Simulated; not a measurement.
## Geometry relaxation of C2H3NSi

System: C2H3NSi.
Method: UKS revPBE-D4/def2-SVP.

It belongs to a series of runs on one base structure; here: end point B relaxed. Figures and captions count atoms from 1; the log counts them from 0 in places.

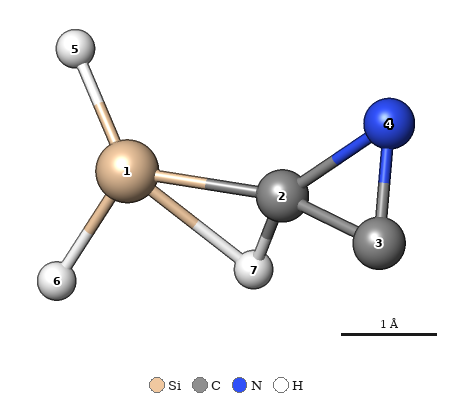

The input geometry (ball-and-stick view, seen at a tilt; atoms are numbered from 1 in the order of the input). Bond lengths as drawn: C–C 1.39 Å, C–H 1.09 Å, C–N 1.26 to 1.55 Å, C–Si 1.74 Å and H–Si 1.45 to 1.69 Å.

Input:
```yaml
crystal:
  periodic: [false, false, false]
  atoms:
    - { symbol: Si, position_ang: [-0.70255, 1.15035, -0.47113] }
    - { symbol: C, position_ang: [-0.03196, -0.35084, 0.11249] }
    - { symbol: C, position_ang: [0.93876, -1.21714, 0.60882] }
    - { symbol: "N", position_ang: [0.44327, -1.72517, -0.43747] }
    - { symbol: H, position_ang: [-1.53709, 1.27436, -1.65107] }
    - { symbol: H, position_ang: [-0.75919, 2.27055, 0.45437] }
    - { symbol: H, position_ang: [-0.41952, 0.25226, 0.93357] }
magnetization:
  spin_polarized: true
basis:
  gaussian: { orbitals: def2-SVP }
hamiltonian:
  xc: revpbe
  dispersion: d4
relax:
  f_tol: 0.02
  max_steps: 50
```

Run on 2 threads of Intel Xeon @ 2.50GHz (Skylake/Cascade Lake), 16 GiB of memory available, shared host.

Run as:
```bash
dft run input.yaml --threads 2 --pin off --max-ram 3072MiB --backend cpu --events-out ev --progress --plain --runs-dir out
```

What the program printed:
```
The last accepted step is kept in [file] (removed where the run ends without a failure and the disk answers)
Engine: dft, x86_64-unknown-linux-gnu
Functional definition: revPBE
  parameter kappa = 1.245
  parameter beta = 0.06672455060314922
  exchange = pbe_x(kappa = kappa, mu = beta*pi^2/3)
  correlation = pbe_c(beta = beta)
858 factors; their error is unknown
mean field evaluation 1: about -11467.0967 eV, gradient 3.7e1 eV
mean field evaluation 2: about -11347.4778 eV, gradient 1.2e2 eV
mean field evaluation 4: about -11473.5426 eV, gradient 2.1e1 eV
mean field evaluation 8: about -11476.0248 eV, gradient 3.3e-1 eV
mean field evaluation 16: about -11475.9644 eV, gradient 1.3e-4 eV
mean field -11475.96438242 eV, -421.7339123659 hartree, gradient 6.2e-5 eV, S^2 0.000000; 1 other end points of the search recorded, 0 dependent functions left out
the calculation of the forces begins
reference -11475.96441491 eV, -421.7339135600 hartree; 18, 18 occupied and 57, 57 virtual orbitals, 858 factors
relax step   1: F+E_penalty+E_count = -11476.38813468 eV  Δ(F+E_penalty+E_count) = +0.000e0 eV  max|allowed force component| = 3.909e0 eV/Å  Δτ_max = 0.0000 Å  (39 SCF iters, accepted)
these checks for a lower state are left out or cut short: starts, cluster_reference, orbital_swaps, neighbouring_geometries, increment
858 factors; their error is unknown
mean field -11476.81504277 eV, -421.7651735573 hartree, gradient 1.2e-5 eV, S^2 0.000000; 0 other end points of the search recorded, 0 dependent functions left out
[... from here on the field's lines of each further geometry are left out, up to the last ...]
relax step   2: F+E_penalty+E_count = -11477.25660308 eV  Δ(F+E_penalty+E_count) = -8.685e-1 eV  max|allowed force component| = 2.716e0 eV/Å  Δτ_max = 0.1990 Å  (40 SCF iters, accepted)
relax step   3: F+E_penalty+E_count = -11477.74376160 eV  Δ(F+E_penalty+E_count) = -4.872e-1 eV  max|allowed force component| = 2.946e0 eV/Å  Δτ_max = 0.1949 Å  (40 SCF iters, accepted)
relax step   4: F+E_penalty+E_count = -11478.05009002 eV  Δ(F+E_penalty+E_count) = -3.063e-1 eV  max|allowed force component| = 3.042e0 eV/Å  Δτ_max = 0.1946 Å  (41 SCF iters, accepted)
relax step   5: F+E_penalty+E_count = -11478.34630101 eV  Δ(F+E_penalty+E_count) = -2.962e-1 eV  max|allowed force component| = 1.840e0 eV/Å  Δτ_max = 0.1948 Å  (40 SCF iters, accepted)
relax step   6: F+E_penalty+E_count = -11478.52466319 eV  Δ(F+E_penalty+E_count) = -1.784e-1 eV  max|allowed force component| = 1.090e0 eV/Å  Δτ_max = 0.1989 Å  (39 SCF iters, accepted)
relax step   7: F+E_penalty+E_count = -11478.56832903 eV  Δ(F+E_penalty+E_count) = -4.367e-2 eV  max|allowed force component| = 4.818e-1 eV/Å  Δτ_max = 0.0986 Å  (34 SCF iters, accepted)
relax step   8: F+E_penalty+E_count = -11478.57104394 eV  Δ(F+E_penalty+E_count) = -2.715e-3 eV  max|allowed force component| = 3.700e-1 eV/Å  Δτ_max = 0.1406 Å  (41 SCF iters, accepted)
relax step   9: F+E_penalty+E_count = -11478.58245778 eV  Δ(F+E_penalty+E_count) = -1.141e-2 eV  max|allowed force component| = 1.639e-1 eV/Å  Δτ_max = 0.0411 Å  (34 SCF iters, accepted)
relax step  10: F+E_penalty+E_count = -11478.59037929 eV  Δ(F+E_penalty+E_count) = -7.922e-3 eV  max|allowed force component| = 1.922e-1 eV/Å  Δτ_max = 0.0339 Å  (35 SCF iters, accepted)
relax step  11: F+E_penalty+E_count = -11478.59622545 eV  Δ(F+E_penalty+E_count) = -5.846e-3 eV  max|allowed force component| = 1.886e-1 eV/Å  Δτ_max = 0.0298 Å  (35 SCF iters, accepted)
relax step  12: F+E_penalty+E_count = -11478.60770941 eV  Δ(F+E_penalty+E_count) = -1.148e-2 eV  max|allowed force component| = 1.570e0 eV/Å  Δτ_max = 0.1952 Å  (40 SCF iters, accepted)
relax step  13: F+E_penalty+E_count = -11478.68885901 eV  Δ(F+E_penalty+E_count) = -8.115e-2 eV  max|allowed force component| = 1.371e0 eV/Å  Δτ_max = 0.1999 Å  (38 SCF iters, accepted)
relax step  14: F+E_penalty+E_count = -11478.75193418 eV  Δ(F+E_penalty+E_count) = -6.308e-2 eV  max|allowed force component| = 5.799e-1 eV/Å  Δτ_max = 0.0441 Å  (36 SCF iters, accepted)
relax step  15: F+E_penalty+E_count = -11478.78187831 eV  Δ(F+E_penalty+E_count) = -2.994e-2 eV  max|allowed force component| = 1.120e0 eV/Å  Δτ_max = 0.1515 Å  (40 SCF iters, accepted)
relax step  16: F+E_penalty+E_count = -11478.88431423 eV  Δ(F+E_penalty+E_count) = -1.024e-1 eV  max|allowed force component| = 1.840e0 eV/Å  Δτ_max = 0.1822 Å  (40 SCF iters, accepted)
relax step  17: F+E_penalty+E_count = -11478.97720467 eV  Δ(F+E_penalty+E_count) = -9.289e-2 eV  max|allowed force component| = 4.035e0 eV/Å  Δτ_max = 0.1921 Å  (41 SCF iters, accepted)
relax step  18: F+E_penalty+E_count = -11479.20634674 eV  Δ(F+E_penalty+E_count) = -2.291e-1 eV  max|allowed force component| = 4.358e0 eV/Å  Δτ_max = 0.1948 Å  (41 SCF iters, accepted)
relax step  19: F+E_penalty+E_count = -11479.62035372 eV  Δ(F+E_penalty+E_count) = -4.140e-1 eV  max|allowed force component| = 2.710e0 eV/Å  Δτ_max = 0.2000 Å  (40 SCF iters, accepted)
relax step  20: F+E_penalty+E_count = -11479.93132823 eV  Δ(F+E_penalty+E_count) = -3.110e-1 eV  max|allowed force component| = 1.245e0 eV/Å  Δτ_max = 0.1809 Å  (39 SCF iters, accepted)
relax step  21: F+E_penalty+E_count = -11480.03419535 eV  Δ(F+E_penalty+E_count) = -1.029e-1 eV  max|allowed force component| = 3.875e-1 eV/Å  Δτ_max = 0.1812 Å  (37 SCF iters, accepted)
relax step  22: F+E_penalty+E_count = -11480.05043511 eV  Δ(F+E_penalty+E_count) = -1.624e-2 eV  max|allowed force component| = 2.452e-1 eV/Å  Δτ_max = 0.0884 Å  (32 SCF iters, accepted)
relax step  23: F+E_penalty+E_count = -11480.06042173 eV  Δ(F+E_penalty+E_count) = -9.987e-3 eV  max|allowed force component| = 2.011e-1 eV/Å  Δτ_max = 0.0510 Å  (33 SCF iters, accepted)
relax step  24: F+E_penalty+E_count = -11480.06294244 eV  Δ(F+E_penalty+E_count) = -2.521e-3 eV  max|allowed force component| = 7.871e-2 eV/Å  Δτ_max = 0.0293 Å  (34 SCF iters, accepted)
relax step  25: F+E_penalty+E_count = -11480.06336974 eV  Δ(F+E_penalty+E_count) = -4.273e-4 eV  max|allowed force component| = 2.405e-2 eV/Å  Δτ_max = 0.0093 Å  (35 SCF iters, accepted)
the calculation of the forces begins
reference -11479.60757031 eV, -421.8677970514 hartree; 18, 18 occupied and 57, 57 virtual orbitals, 858 factors
relax step  26: F+E_penalty+E_count = -11480.06341538 eV  Δ(F+E_penalty+E_count) = -4.564e-5 eV  max|allowed force component| = 2.512e-3 eV/Å  Δτ_max = 0.0027 Å  (28 SCF iters, accepted)
858 factors; their error is unknown
mean field evaluation 224: about -11479.6075 eV, gradient 1.8e-2 eV
```

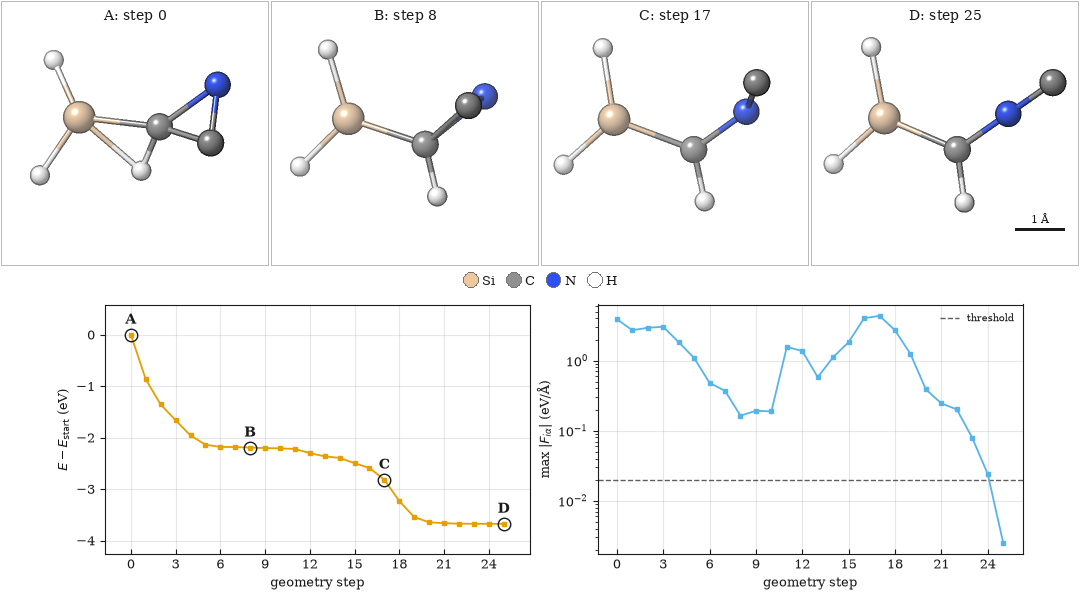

Frames of the relaxation (ball-and-stick view, seen at a tilt) above the curves, on which the letters mark them (the first geometry is step 0 here and step 1 in the log).

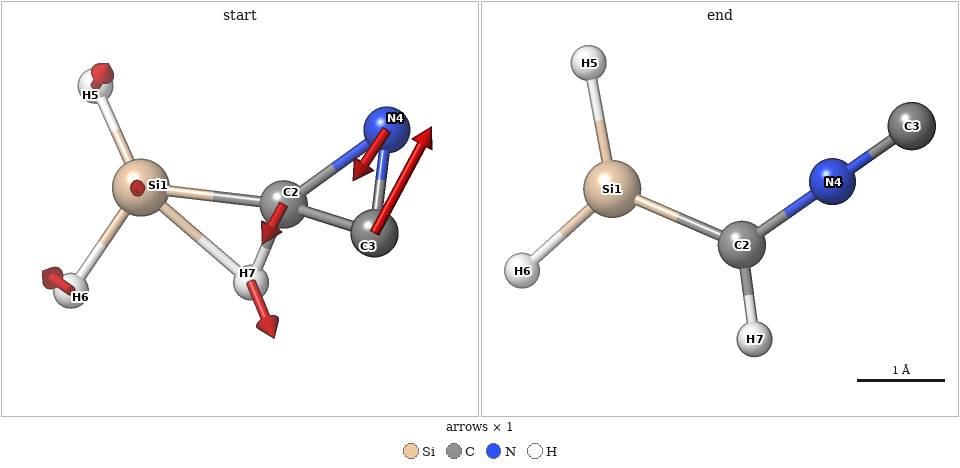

Before (left) and after (right) the relaxation, at one scale (ball-and-stick view, seen at a tilt). The red arrows give the displacements, at true length. After 25 geometry steps the energy has fallen by 3.675 eV. Largest force component: 3.9 eV/Å at the start, 0.0025 eV/Å at the end. C3 moves most after the best rigid fit: 1.41 Å. Largest moves by element: C 1.41 Å, H 0.83 Å, N 0.73 Å, Si 0.20 Å. Among the contacts that change: C2–C3 1.393 → 2.564 Å, Si1–H7 1.691 → 2.485 Å, C2–N4 1.555 → 1.367 Å, C3–N4 1.264 → 1.197 Å. Bonds break: C2–C3 (1.39 → 2.56 Å). Among the angles that change: C2–N4–C3 58.1° → 179.9°, Si1–C2–H7 68.9° → 119.3°, N4–C2–H7 149.8° → 115.2°. (Atoms are counted from 1 in the order of the input.)

```
mean field -11479.60753407 eV, -421.8677957196 hartree, gradient 1.7e-5 eV, S^2 0.000000; 2 other end points of the search recorded, 0 dependent functions left out
the calculation of the forces begins
reference -11479.60757031 eV, -421.8677970514 hartree; 18, 18 occupied and 57, 57 virtual orbitals, 858 factors
Total energy: -11480.06345162 eV, -421.8845503805 hartree
Atom 0 at    -0.881902     1.259025    -0.405585 Å, force     0.000365    -0.000380    -0.000201 eV/Å
Atom 1 at    -0.147234    -0.050928     0.491749 Å, force    -0.000939     0.000997     0.002512 eV/Å
Atom 2 at     1.067218    -2.063224    -0.534011 Å, force     0.000559    -0.001405    -0.001818 eV/Å
Atom 3 at     0.500316    -1.124203    -0.054704 Å, force     0.000522     0.000040     0.001703 eV/Å
Atom 4 at    -0.863782     1.319078    -1.895549 Å, force    -0.000148     0.000180    -0.000639 eV/Å
Atom 5 at    -1.550679     2.356014     0.351104 Å, force    -0.000725     0.001175    -0.000075 eV/Å
Atom 6 at    -0.192216    -0.041391     1.596575 Å, force     0.000366    -0.000606    -0.001483 eV/Å
Dipole moment:    -0.457447     0.771424     0.165648 e Å
```

Trajectory as extended XYZ (Å, eV, eV/Å), 14 of the 26 frames kept, from step=1 to step=26:
```
7
Properties=species:S:1:pos:R:3:forces:R:3 step=1 energy=-11476.38813
Si   -0.7026    1.1503   -0.4711    0.5091  -0.2562  -1.7054
C    -0.0320   -0.3508    0.1125   -1.9364   3.2622  -3.3346
C     0.9388   -1.2171    0.6088    3.9094  -3.5210   1.3480
N     0.4433   -1.7252   -0.4375   -0.8850   0.4449   0.7932
H    -1.5371    1.2744   -1.6511   -0.5540   0.1691  -0.8061
H    -0.7592    2.2706    0.4544   -0.2346   0.4655   0.7176
H    -0.4195    0.2523    0.9336   -0.8086  -0.5644   2.9873
7
Properties=species:S:1:pos:R:3:forces:R:3 step=3 energy=-11477.74376
Si   -0.6344    1.2083   -0.5788   -0.3433   0.1221  -0.3153
C     0.0772   -0.2266    0.1585   -0.9618   0.0731   1.0560
C     1.1856   -1.2827    0.4139   -2.6825  -1.6737  -2.1620
N     0.1390   -1.7265   -0.2775    2.9455   2.1929   2.1735
H    -1.4829    1.3240   -1.8252    0.3069   0.0137  -0.0087
H    -0.9609    2.2298    0.4842   -0.0497  -0.0714  -0.2307
H    -0.3920    0.1282    1.1744    0.7849  -0.6567  -0.5128
7
Properties=species:S:1:pos:R:3:forces:R:3 step=5 energy=-11478.34630
Si   -0.7520    1.1804   -0.5451   -0.0016   0.1182   0.2745
C     0.0073   -0.1905    0.2860   -0.4456   0.7719   1.5748
C     1.1879   -1.3202    0.1429   -1.7742  -0.5155  -0.8812
N     0.0102   -1.6517   -0.2013    1.8404   0.3152   0.5159
H    -1.2379    1.3147   -1.9676    0.1755  -0.1061   0.1747
H    -1.1765    2.2849    0.4132    0.0779  -0.2780  -0.3671
H    -0.1072    0.0367    1.4215    0.1277  -0.3057  -1.2916
7
Properties=species:S:1:pos:R:3:forces:R:3 step=7 energy=-11478.56833
Si   -0.7987    1.1672   -0.4594   -0.0665   0.1351  -0.1922
C    -0.0247   -0.1397    0.4118    0.1356  -0.3766  -0.0552
C     1.1151   -1.2360   -0.1301   -0.4818   0.0112  -0.0513
N    -0.0572   -1.6397   -0.1593    0.3792   0.2758   0.0931
H    -1.0194    1.1895   -1.9421    0.0352  -0.0249   0.1120
H    -1.2840    2.3477    0.3198   -0.0022   0.0074  -0.0328
H     0.0005   -0.0346    1.5089    0.0005  -0.0280   0.1266
7
Properties=species:S:1:pos:R:3:forces:R:3 step=9 energy=-11478.58246
Si   -0.8055    1.1659   -0.4385    0.0171  -0.0288   0.0179
C    -0.0415   -0.1548    0.4413   -0.1639   0.0838   0.1015
C     1.0927   -1.1806   -0.2210    0.0372  -0.0768  -0.0401
N    -0.0577   -1.6260   -0.1376    0.0618   0.0312   0.0157
H    -0.9718    1.1420   -1.9211    0.0039   0.0109  -0.0118
H    -1.2906    2.3846    0.2805    0.0170  -0.0160   0.0042
H     0.0061   -0.0768    1.5459    0.0268  -0.0044  -0.0873
7
Properties=species:S:1:pos:R:3:forces:R:3 step=11 energy=-11478.59622
Si   -0.8192    1.1595   -0.4381    0.0524  -0.0333   0.0645
C    -0.0918   -0.1734    0.4536   -0.1886   0.0227   0.0096
C     1.1059   -1.1574   -0.2681    0.0825  -0.1041  -0.1048
N    -0.0276   -1.6252   -0.1040    0.0619   0.1401   0.0919
H    -0.9692    1.1380   -1.9225   -0.0039   0.0007  -0.0053
H    -1.2567    2.4007    0.2744    0.0172  -0.0243  -0.0066
H    -0.0096   -0.0879    1.5542   -0.0215  -0.0018  -0.0493
7
Properties=species:S:1:pos:R:3:forces:R:3 step=13 energy=-11478.68886
Si   -0.7850    1.1300   -0.4287    0.1908  -0.1732   0.1436
C    -0.2779   -0.2489    0.5548   -0.7581   1.3711   0.3815
C     1.0547   -1.0269   -0.6191   -0.2190  -0.5192   0.1950
N     0.1376   -1.5162    0.0775    0.9495  -0.9097  -1.1237
H    -0.9215    1.0569   -1.9130   -0.0581  -0.0813   0.0501
H    -1.1300    2.4178    0.2371   -0.0298   0.0444   0.0480
H    -0.1462   -0.1583    1.6410   -0.0753   0.2678   0.3055
7
Properties=species:S:1:pos:R:3:forces:R:3 step=14 energy=-11478.75193
Si   -0.7482    1.1538   -0.4245    0.1161  -0.2869   0.0636
C    -0.2736   -0.2342    0.5549   -0.5561   0.5799   0.1085
C     1.0767   -1.0553   -0.6210   -0.0706  -0.4276   0.0562
N     0.1371   -1.5312    0.0416    0.4754   0.0780  -0.4033
H    -0.9406    1.0306   -1.9005   -0.0155   0.0217   0.0582
H    -1.1464    2.4225    0.2510   -0.0182   0.0392   0.0091
H    -0.1733   -0.1318    1.6481    0.0689  -0.0042   0.1077
7
Properties=species:S:1:pos:R:3:forces:R:3 step=16 energy=-11478.88431
Si   -0.7040    1.2075   -0.4387   -0.1614  -0.0556   0.0171
C    -0.3292   -0.1912    0.5487    0.0117  -0.4799  -0.4623
C     1.2718   -1.3093   -0.5832   -1.7278  -0.8978   0.6170
N     0.1781   -1.4584   -0.0149    1.8401   1.5342  -0.3679
H    -1.0840    1.0768   -1.8827    0.1587  -0.0055   0.0792
H    -1.1594    2.4308    0.2773   -0.1115   0.0818   0.0366
H    -0.2416   -0.1019    1.6431   -0.0099  -0.1772   0.0803
7
Properties=species:S:1:pos:R:3:forces:R:3 step=18 energy=-11479.20635
Si   -0.6880    1.2705   -0.4225   -0.4142  -0.2566  -0.0514
C    -0.3206   -0.1436    0.5614    0.4832  -1.1566  -0.6354
C     1.3400   -1.5850   -0.6869   -4.3583   0.2338   2.6032
N     0.2924   -1.3342   -0.0045    3.9832   1.1894  -2.0241
H    -1.1140    1.0879   -1.8599    0.3259   0.0862   0.2012
H    -1.2309    2.4603    0.2942   -0.0985   0.0494   0.0294
H    -0.3473   -0.1016    1.6678    0.0787  -0.1457  -0.1230
7
Properties=species:S:1:pos:R:3:forces:R:3 step=20 energy=-11479.93133
Si   -0.8520    1.2388   -0.3887    0.0415  -0.2430  -0.0565
C    -0.2042   -0.0941    0.5634   -0.4452   0.3662   0.3236
C     1.1415   -1.8337   -0.7008   -0.8402   0.0715   0.6824
N     0.3918   -1.1856   -0.0048    1.2446  -0.1609  -0.8796
H    -0.8668    1.1668   -1.8931    0.0174   0.0596   0.2592
H    -1.4428    2.4256    0.2960   -0.0133  -0.0212  -0.0012
H    -0.2358   -0.0634    1.6776   -0.0049  -0.0722  -0.3279
7
Properties=species:S:1:pos:R:3:forces:R:3 step=22 energy=-11480.05043
Si   -0.9265    1.2425   -0.4022    0.1393  -0.0842  -0.1648
C    -0.1563   -0.0452    0.4911    0.0713  -0.1205   0.2018
C     1.0706   -2.0345   -0.5478    0.1432  -0.2411  -0.0646
N     0.4997   -1.1190   -0.0357   -0.0920   0.1261  -0.2452
H    -0.8490    1.2991   -1.8902   -0.0422   0.0290  -0.0057
H    -1.5180    2.3777    0.3434   -0.1095   0.1120   0.0835
H    -0.1888   -0.0663    1.5910   -0.1100   0.1786   0.1949
7
Properties=species:S:1:pos:R:3:forces:R:3 step=24 energy=-11480.06294
Si   -0.8802    1.2603   -0.4015    0.0027  -0.0112  -0.0787
C    -0.1476   -0.0532    0.4905   -0.0005   0.0050  -0.0062
C     1.0715   -2.0622   -0.5358    0.0198  -0.0289  -0.0138
N     0.5034   -1.1252   -0.0549   -0.0438   0.0481   0.0284
H    -0.8688    1.3139   -1.8922    0.0040   0.0121   0.0046
H    -1.5457    2.3616    0.3498   -0.0093   0.0022   0.0222
H    -0.2008   -0.0409    1.5937    0.0270  -0.0272   0.0435
7
Properties=species:S:1:pos:R:3:forces:R:3 step=26 energy=-11480.06342
Si   -0.8819    1.2590   -0.4056    0.0004  -0.0004  -0.0002
C    -0.1472   -0.0509    0.4917   -0.0009   0.0010   0.0025
C     1.0672   -2.0632   -0.5340    0.0006  -0.0014  -0.0018
N     0.5003   -1.1242   -0.0547    0.0005   0.0000   0.0017
H    -0.8638    1.3191   -1.8955   -0.0001   0.0002  -0.0006
H    -1.5507    2.3560    0.3511   -0.0007   0.0012  -0.0001
H    -0.1922   -0.0414    1.5966    0.0004  -0.0006  -0.0015
```

Results in brief:

```csv
quantity,value
outcome,converged
total energy,−11480.0635 eV
mean-field energy,−11479.6076 eV
largest force (length of the vector) at the end,0.003 eV/Å
wall time,43 s (CPU time 81 s)
peak memory,0.17 GiB
```
